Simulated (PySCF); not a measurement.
## Run report: C2H5GeN, core-level calculation

C2H5GeN, computed with delta-SCF UKS SCAN, def2-TZVP on the ionised atom, pcseg-1 elsewhere, spin-free X2C (PySCF 2.14.0).

Figures and captions count atoms from 1; the log counts them from 0 in places.

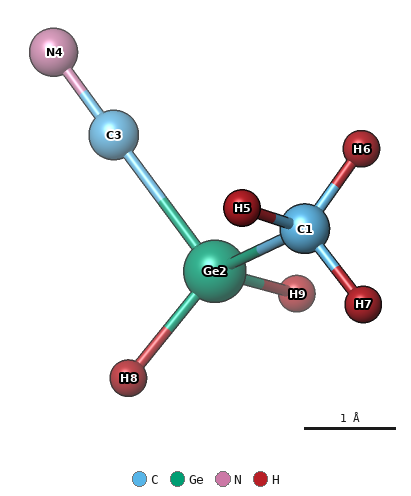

*The structure as given in the input (ball-and-stick view, seen at a tilt; atoms are numbered from 1 in the order of the input). Sticks mark near contacts.*

Bond lengths as drawn: C–Ge 1.93 to 1.94 Å, C–H 1.10 Å, C–N 1.16 Å and Ge–H 1.53 Å.

Input:
```
{"job": {"kind": "xps", "basis": "def2-TZVP"}, "charge": 0, "multiplicity": 1}
C     -1.249836    -0.384680    -0.002534
Ge     0.360218     0.688985    -0.157721
C      1.869141    -0.444954     0.257202
N      2.758864    -1.142557     0.514676
H     -1.341837    -0.781149     1.018049
H     -1.211050    -1.226731    -0.707374
H     -2.132336     0.230474    -0.228480
H      0.406578     1.839920     0.855888
H      0.598024     1.203572    -1.583411
```

The first line tells a small driver script what to run in PySCF; the rest is the geometry in Å.

Launched with:
```bash
OMP_NUM_THREADS=1 python <driver script> task.json out
```

The program's output:
```
ground state, core basis on atom 0 (C), 111 functions
  cycle   1  E = -2227.83390929  |g| = 4.91e-01
  cycle   2  E = -2227.63535928  |g| = 1.00e+00
  cycle   3  E = -2227.87178116  |g| = 3.18e-01
  cycle   4  E = -2227.89566463  |g| = 3.66e-02
  cycle   5  E = -2227.89597581  |g| = 1.63e-02
  cycle   6  E = -2227.89605228  |g| = 2.96e-03
  cycle   7  E = -2227.89605355  |g| = 8.49e-04
  cycle   8  E = -2227.89605562  |g| = 1.61e-04
  E(ground) = -2228.03255859 Eh
hole in C 1s of atom 0
  cycle   1  E = -2216.63031025  |g| = 1.46e+00
  cycle   2  E = -2216.05270659  |g| = 1.60e+00
  cycle   3  E = -2217.08210957  |g| = 4.68e-01
  cycle   4  E = -2217.03419284  |g| = 5.52e-01
  cycle   5  E = -2217.18271648  |g| = 6.65e-02
  cycle   6  E = -2217.18480749  |g| = 1.86e-02
  cycle   7  E = -2217.18502108  |g| = 3.79e-03
  cycle   8  E = -2217.18503200  |g| = 1.33e-03
  cycle   9  E = -2217.18503507  |g| = 4.86e-04
  E(ion) = -2217.32009686 Eh   <S^2> = 0.7663   hole on atom = 1.000   binding energy = 291.501 eV
ground state, core basis on atom 2 (C), 111 functions
  cycle   1  E = -2227.90038104  |g| = 1.83e-02
  cycle   2  E = -2227.90017260  |g| = 3.52e-02
  cycle   3  E = -2227.90042189  |g| = 1.24e-02
  cycle   4  E = -2227.90046010  |g| = 2.95e-03
  cycle   5  E = -2227.90046113  |g| = 6.49e-04
  cycle   6  E = -2227.90046335  |g| = 1.72e-04
  E(ground) = -2228.03895048 Eh
hole in C 1s of atom 2
  cycle   1  E = -2216.63203517  |g| = 1.46e+00
  cycle   2  E = -2214.57242440  |g| = 2.18e+00
  cycle   3  E = -2216.96266053  |g| = 5.42e-01
  cycle   4  E = -2216.94610374  |g| = 6.90e-01
  cycle   5  E = -2217.14272051  |g| = 2.35e-01
  cycle   6  E = -2217.16330648  |g| = 7.72e-02
  cycle   7  E = -2217.16667022  |g| = 1.47e-02
  cycle   8  E = -2217.16691618  |g| = 6.88e-03
  cycle   9  E = -2217.16704020  |g| = 4.34e-03
  cycle  10  E = -2217.16711856  |g| = 1.87e-03
  cycle  11  E = -2217.16712616  |g| = 8.13e-04
  cycle  12  E = -2217.16712851  |g| = 1.98e-04
  E(ion) = -2217.30394777 Eh   <S^2> = 0.8174   hole on atom = 1.000   binding energy = 292.114 eV
ground state, core basis on atom 3 (N), 111 functions
  cycle   1  E = -2227.90844851  |g| = 3.32e-02
  cycle   2  E = -2227.90655799  |g| = 9.73e-02
  cycle   3  E = -2227.90866459  |g| = 5.90e-03
  cycle   4  E = -2227.90867421  |g| = 2.50e-03
  cycle   5  E = -2227.90867570  |g| = 4.34e-04
  E(ground) = -2228.04396206 Eh
hole in N 1s of atom 3
  cycle   1  E = -2212.32101899  |g| = 1.78e+00
  cycle   2  E = -2209.48632142  |g| = 2.51e+00
  cycle   3  E = -2212.62993979  |g| = 7.23e-01
  cycle   4  E = -2212.85031851  |g| = 5.76e-01
  cycle   5  E = -2212.96030053  |g| = 3.14e-01
  cycle   6  E = -2213.00116273  |g| = 4.45e-02
  cycle   7  E = -2213.00244405  |g| = 1.95e-02
  cycle   8  E = -2213.00279513  |g| = 1.02e-02
  cycle   9  E = -2213.00294381  |g| = 5.50e-03
  cycle  10  E = -2213.00302180  |g| = 2.14e-03
  cycle  11  E = -2213.00302931  |g| = 8.05e-04
  cycle  12  E = -2213.00302872  |g| = 2.96e-04
  E(ion) = -2213.13829319 Eh   <S^2> = 0.8186   hole on atom = 1.000   binding energy = 405.604 eV
```

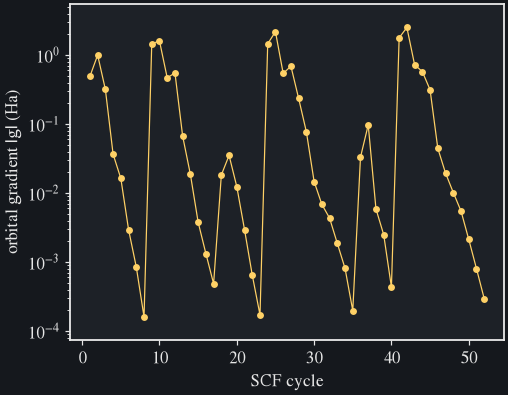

*Convergence of the self-consistent field: orbital gradient |g| against the SCF cycle.*

All cycles printed in the log are drawn one after another.

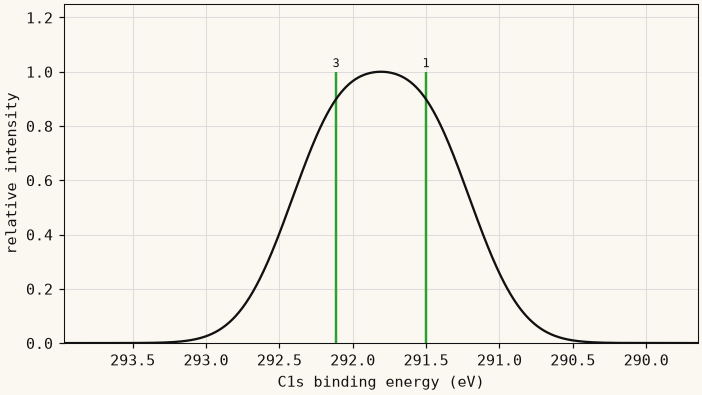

*C1s binding energies by ΔSCF of the atoms computed, labelled by atom number, with a Gaussian envelope of 0.8 eV full width.*

They run from 291.50 eV (atom 1) to 292.11 eV (atom 3).

Summary:

- outcome: converged
- hardware: 1 CPU thread, shared host
- wall time: 12 s
- peak memory: 0.48 GiB

Hardware: one thread of Arm Neoverse V1. The machine was shared with other jobs.
